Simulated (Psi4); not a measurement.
**Interaction calculation, with input and output: Si2H4S2O2 (part 1 of 3)**

The run: interaction calculation of Si2H4S2O2. Method and program: SAPT(DFT)/jun-cc-pVDZ, RHF (Psi4 1.11).

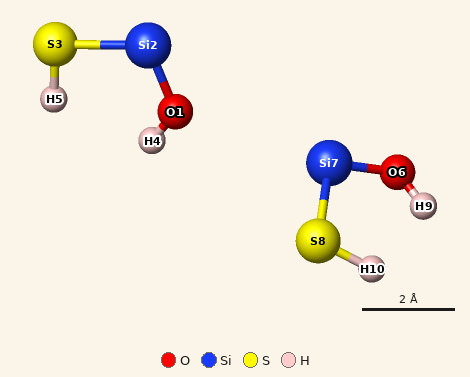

Fig. 1: The input geometry (ball-and-stick view, seen at a tilt; atoms are numbered from 1 in the order of the input). Bond lengths as drawn: H–O 0.96 Å, H–S 1.35 Å, O–Si 1.65 Å and S–Si 2.18 Å.

**The input (calc.dat)**
```
memory 1600 MB

molecule m {
  0 1
  O     -1.204660    -0.644180    -0.317500
  Si    -0.966760     0.966020    -0.071200
  S      1.157740     1.133320     0.368600
  H     -0.499360    -1.293380    -0.258900
  H      1.513040    -0.161780     0.279000
  --
  0 1
  O     -4.534190    -5.449660     4.096160
  Si    -3.268050    -4.602990     3.471610
  S     -3.048000    -5.379600     1.450870
  H     -5.011010    -6.120810     3.601650
  H     -4.042850    -6.286120     1.444110
  symmetry c1
  no_reorient
  no_com
}

set basis jun-cc-pVDZ
set reference rhf
set scf_type df
set freeze_core true
set sapt_dft_functional pbe0
set sapt_dft_grac_shift_a 0.1
set sapt_dft_grac_shift_b 0.2

energy('sapt(dft)')
```

Hardware: 1 thread of Intel Xeon (Granite Rapids), 64 GiB of memory available, shared host.

Launched with:
```bash
psi4 -n 1 calc.dat calc.out
```

**What the program printed**
```
Psi4 1.11 release

         ---------------------------------------------------------
                            SAPT(DFT) Procedure

         ---------------------------------------------------------

Warning! The default value of SAPT_DFT_EXCH_DISP_SCALE_SCHEME has changed from DISP to FIXED. Please be careful comparing results with earlier versions.

  ==> Algorithm <==

   SAPT DFT Functional             PBE0
   Monomer A GRAC Shift        0.100000
   Monomer B GRAC Shift        0.200000
   Delta HF                        True
   JK Algorithm                      DF

   Required computations:
     HF   (Dimer)
     HF   (Monomer A)
     HF   (Monomer B)
     DFT  (Monomer A)
     DFT  (Monomer B)

   => Loading Basis Set <=

    Name: JUN-CC-PVDZ
    Role: ORBITAL
    Keyword: BASIS

         ---------------------------------------------------------
                         SAPT(DFT): delta HF Dimer
         ---------------------------------------------------------
                                   SCF
                              RHF Reference
                        1 Threads,   1525 MiB Core
         ---------------------------------------------------------

  ==> Geometry <==

    Molecular point group: c1
    Full point group: C1

    Geometry (in Angstrom), charge = 0, multiplicity = 1:

       Center              X                  Y                   Z               Mass
    ------------   -----------------  -----------------  -----------------  -----------------
         O           -1.204660000000    -0.644180000000    -0.317500000000    15.994914619570
         SI          -0.966760000000     0.966020000000    -0.071200000000    27.976926534650
         S            1.157740000000     1.133320000000     0.368600000000    31.972071174400
         H           -0.499360000000    -1.293380000000    -0.258900000000     1.007825032230
         H            1.513040000000    -0.161780000000     0.279000000000     1.007825032230
         O           -4.534190000000    -5.449660000000     4.096160000000    15.994914619570
         SI          -3.268050000000    -4.602990000000     3.471610000000    27.976926534650
         S           -3.048000000000    -5.379600000000     1.450870000000    31.972071174400
         H           -5.011010000000    -6.120810000000     3.601650000000     1.007825032230
         H           -4.042850000000    -6.286120000000     1.444110000000     1.007825032230

  Running in c1 symmetry.

  Rotational constants: A =      0.08386  B =      0.00447  C =      0.00440 [cm^-1]
  Rotational constants: A =   2514.19858  B =    133.89532  C =    132.02589 [MHz]
  Nuclear repulsion =  385.087987563196350

  Charge       = 0
  Multiplicity = 1
  Electrons    = 80
  Nalpha       = 40
  Nbeta        = 40

  ==> Algorithm <==

  SCF Algorithm Type is DF.
  DIIS enabled.
  MOM disabled.
  Fractional occupation disabled.
  Guess Type is SAD.
  Energy threshold   = 1.00e-08
  Density threshold  = 1.00e-08
  Integral threshold = 1.00e-12

  ==> Primary Basis <==

  Basis Set: JUN-CC-PVDZ
    Blend: JUN-CC-PVDZ
    Number of shells: 68
    Number of basis functions: 144
    Number of Cartesian functions: 150
    Spherical Harmonics?: true
    Max angular momentum: 2

   => Loading Basis Set <=

    Name: (JUN-CC-PVDZ AUX)
    Role: JKFIT
    Keyword: DF_BASIS_SCF

  ==> Integral Setup <==

  DFHelper Memory: AOs need 0.098 GiB; user supplied 1.118 GiB.
  SCF_SUBTYPE=INCORE selected. In-core MEM_DF algorithm will be used.
  Using in-core AOs.

  ==> MemDFJK: Density-Fitted J/K Matrices <==

    J tasked:                   Yes
    K tasked:                   Yes
    wK tasked:                   No
    Memory [MiB]:              1144
    Algorithm:                 Core
    Schwarz Cutoff:           1E-12
    Mask sparsity (%):      19.8978
    Fitting Condition:        1E-10

   => Auxiliary Basis Set <=

  Basis Set: (JUN-CC-PVDZ AUX)
    Blend: JUN-CC-PVDZ-JKFIT
    Number of shells: 246
    Number of basis functions: 734
    Number of Cartesian functions: 842
    Spherical Harmonics?: true
    Max angular momentum: 3

  Minimum eigenvalue in the overlap matrix is 2.5928998520E-03.
  Reciprocal condition number of the overlap matrix is 4.2016006426E-04.
    Using symmetric orthogonalization.

  ==> Pre-Iterations <==

  SCF Guess: Superposition of Atomic Densities via on-the-fly atomic UHF (no occupation information).

   -------------------------
    Irrep   Nso     Nmo
   -------------------------
     A        144     144
   -------------------------
    Total     144     144
   -------------------------

  ==> Iterations <==

                           Total Energy        Delta E     RMS |[F,P]|

   @DF-RHF iter SAD: -1523.56863281019582   -1.52357e+03   0.00000e+00
   @DF-RHF iter   1: -1524.87268562473037   -1.30405e+00   4.56160e-03 ADIIS/DIIS
   @DF-RHF iter   2: -1525.00679223392467   -1.34107e-01   3.01518e-03 ADIIS/DIIS
   @DF-RHF iter   3: -1525.07638360689361   -6.95914e-02   3.86342e-04 ADIIS/DIIS
   @DF-RHF iter   4: -1525.07889386612987   -2.51026e-03   1.07964e-04 ADIIS/DIIS
   @DF-RHF iter   5: -1525.07919425831574   -3.00392e-04   2.60198e-05 DIIS
   @DF-RHF iter   6: -1525.07922130030397   -2.70420e-05   8.10427e-06 DIIS
   @DF-RHF iter   7: -1525.07922425778656   -2.95748e-06   2.64300e-06 DIIS
   @DF-RHF iter   8: -1525.07922466290779   -4.05121e-07   7.71012e-07 DIIS
   @DF-RHF iter   9: -1525.07922469148275   -2.85750e-08   2.37659e-07 DIIS
   @DF-RHF iter  10: -1525.07922469356095   -2.07820e-09   9.15957e-08 DIIS
   @DF-RHF iter  11: -1525.07922469375058   -1.89630e-10   3.05636e-08 DIIS
   @DF-RHF iter  12: -1525.07922469378241   -3.18323e-11   7.72672e-09 DIIS
  Energy and wave function converged.

  ==> Post-Iterations <==

    Orbital Energies [Eh]
    ---------------------

    Doubly Occupied:

       1A    -91.962543     2A    -91.958348     3A    -68.849086
       4A    -68.844790     5A    -20.599492     6A    -20.595023
       7A     -8.968018     8A     -8.963823     9A     -6.649706
      10A     -6.648027    11A     -6.646748    12A     -6.645504
      13A     -6.643821    14A     -6.642549    15A     -6.189838
      16A     -6.185549    17A     -4.292472    18A     -4.291350
      19A     -4.290137    20A     -4.288184    21A     -4.287060
      22A     -4.285851    23A     -1.376830    24A     -1.372364
      25A     -0.979826    26A     -0.975618    27A     -0.772009
      28A     -0.767545    29A     -0.624441    30A     -0.620079
      31A     -0.580617    32A     -0.576209    33A     -0.555945
      34A     -0.551467    35A     -0.472413    36A     -0.467990
      37A     -0.398447    38A     -0.394350    39A     -0.353378
      40A     -0.349160

    Virtual:

      41A      0.031197    42A      0.036848    43A      0.045121
      44A      0.046523    45A      0.058348    46A      0.062422
      47A      0.073778    48A      0.083692    49A      0.093916
      50A      0.107636    51A      0.113341    52A      0.119665
      53A      0.128634    54A      0.133450    55A      0.145645
      56A      0.147398    57A      0.152677    58A      0.158342
      59A      0.178089    60A      0.187592    61A      0.190147
      62A      0.204857    63A      0.215856    64A      0.223259
      65A      0.228716    66A      0.250199    67A      0.259786
      68A      0.272423    69A      0.274501    70A      0.288202
      71A      0.350497    72A      0.360384    73A      0.368827
      74A      0.375130    75A      0.476784    76A      0.479877
      77A      0.493759    78A      0.499356    79A      0.545485
      80A      0.547572    81A      0.550001    82A      0.557032
      83A      0.586516    84A      0.600112    85A      0.615156
      86A      0.624180    87A      0.644709    88A      0.660069
      89A      0.680799    90A      0.681580    91A      0.749449
      92A      0.766053    93A      0.785029    94A      0.787436
      95A      0.823091    96A      0.827277    97A      0.835627
      98A      0.837798    99A      0.880958   100A      0.895458
     101A      0.946372   102A      0.951080   103A      0.984388
     104A      0.988778   105A      0.993073   106A      0.997516
     107A      1.019864   108A      1.026869   109A      1.037795
     110A      1.049292   111A      1.285203   112A      1.291887
     113A      1.325943   114A      1.332274   115A      1.388685
     116A      1.403628   117A      1.417418   118A      1.425744
     119A      1.498893   120A      1.506817   121A      1.595589
     122A      1.599541   123A      1.682999   124A      1.687358
     125A      1.737173   126A      1.742219   127A      1.757834
     128A      1.762349   129A      2.175703   130A      2.189468
     131A      2.351630   132A      2.353547   133A      2.467354
     134A      2.472949   135A      2.987918   136A      2.992722
     137A      3.139233   138A      3.144111   139A      3.246042
     140A      3.250554   141A      3.419841   142A      3.424729
     143A      4.025188   144A      4.029730

    Final Occupation by Irrep:
              A
    DOCC [    40 ]
    NA   [    40 ]
    NB   [    40 ]

  @DF-RHF Final Energy: -1525.07922469378241

   => Energetics <=

    Nuclear Repulsion Energy =            385.0879875631963500
    One-Electron Energy =               -2878.5012109351764593
    Two-Electron Energy =                 968.3339986781978723
    Total Energy =                      -1525.0792246937821801

Computation Completed

Properties will be evaluated at   0.000000,   0.000000,   0.000000 [a0]

Properties computed using the SCF density matrix

 Multipole Moments:

 ------------------------------------------------------------------------------------
     Multipole            Electronic (a.u.)      Nuclear  (a.u.)        Total (a.u.)
 ------------------------------------------------------------------------------------

 L = 1.  Multiply by 2.5417464519 to convert [e a0] to [Debye]
 Dipole X            :        270.8849764         -271.1425910           -0.2576146
 Dipole Y            :        341.6242735         -342.9302440           -1.3059706
 Dipole Z            :       -211.8168073          211.6727587           -0.1440487
 Magnitude           :                                                    1.3389079

 ------------------------------------------------------------------------------------

	total time  =          3 seconds =       0.05 minutes

   => Loading Basis Set <=

    Name: JUN-CC-PVDZ
    Role: ORBITAL
    Keyword: BASIS

         ---------------------------------------------------------
                       SAPT(DFT): delta HF Monomer A
         ---------------------------------------------------------
                                   SCF
                              RHF Reference
                        1 Threads,   1525 MiB Core
         ---------------------------------------------------------

  ==> Geometry <==

    Molecular point group: c1
    Full point group: C1

    Geometry (in Angstrom), charge = 0, multiplicity = 1:

       Center              X                  Y                   Z               Mass
    ------------   -----------------  -----------------  -----------------  -----------------
         O           -1.204660000000    -0.644180000000    -0.317500000000    15.994914619570
         SI          -0.966760000000     0.966020000000    -0.071200000000    27.976926534650
         S            1.157740000000     1.133320000000     0.368600000000    31.972071174400
         H           -0.499360000000    -1.293380000000    -0.258900000000     1.007825032230
         H            1.513040000000    -0.161780000000     0.279000000000     1.007825032230
      Gh(O)          -4.534190000000    -5.449660000000     4.096160000000    15.994914619570
      Gh(SI)         -3.268050000000    -4.602990000000     3.471610000000    27.976926534650
      Gh(S)          -3.048000000000    -5.379600000000     1.450870000000    31.972071174400
      Gh(H)          -5.011010000000    -6.120810000000     3.601650000000     1.007825032230
      Gh(H)          -4.042850000000    -6.286120000000     1.444110000000     1.007825032230

  Running in c1 symmetry.

  Rotational constants: A =      0.08386  B =      0.00447  C =      0.00440 [cm^-1]
  Rotational constants: A =   2514.19858  B =    133.89532  C =    132.02589 [MHz]
  Nuclear repulsion =  133.931581772827599

  Charge       = 0
  Multiplicity = 1
  Electrons    = 40
  Nalpha       = 20
  Nbeta        = 20

   => Loading Basis Set <=

    Name: (JUN-CC-PVDZ AUX)
    Role: JKFIT
    Keyword: DF_BASIS_SCF

  Using user-supplied JK object.

Re-using passed JK object instead of rebuilding
  ==> Integral Setup <==

  Minimum eigenvalue in the overlap matrix is 2.5928998520E-03.
  Reciprocal condition number of the overlap matrix is 4.2016006426E-04.
    Using symmetric orthogonalization.

  ==> Iterations <==

                           Total Energy        Delta E     RMS |[F,P]|

   @DF-RHF iter SAD:  -761.78405224055700   -7.61784e+02   0.00000e+00
   @DF-RHF iter   1:  -762.43616971047288   -6.52117e-01   3.22692e-03 ADIIS/DIIS
   @DF-RHF iter   2:  -762.50340442252639   -6.72347e-02   2.13016e-03 ADIIS/DIIS
   @DF-RHF iter   3:  -762.53814174982585   -3.47373e-02   2.67984e-04 ADIIS/DIIS
   @DF-RHF iter   4:  -762.53937893747388   -1.23719e-03   7.74338e-05 DIIS
   @DF-RHF iter   5:  -762.53953186838169   -1.52931e-04   1.84824e-05 DIIS
   @DF-RHF iter   6:  -762.53954550623087   -1.36378e-05   5.71748e-06 DIIS
   @DF-RHF iter   7:  -762.53954698436621   -1.47814e-06   1.86713e-06 DIIS
   @DF-RHF iter   8:  -762.53954718683474   -2.02469e-07   5.36706e-07 DIIS
   @DF-RHF iter   9:  -762.53954720122772   -1.43930e-08   1.43364e-07 DIIS
   @DF-RHF iter  10:  -762.53954720218360   -9.55879e-10   3.62429e-08 DIIS
   @DF-RHF iter  11:  -762.53954720224533   -6.17320e-11   9.61173e-09 DIIS
  Energy and wave function converged.
```

Run time: the Psi4 run behind this (10 atoms in its input) took 65 s (wall time) on one thread of Intel Xeon 6975P-C (Granite Rapids). The machine was shared with other jobs, which can slow a run.
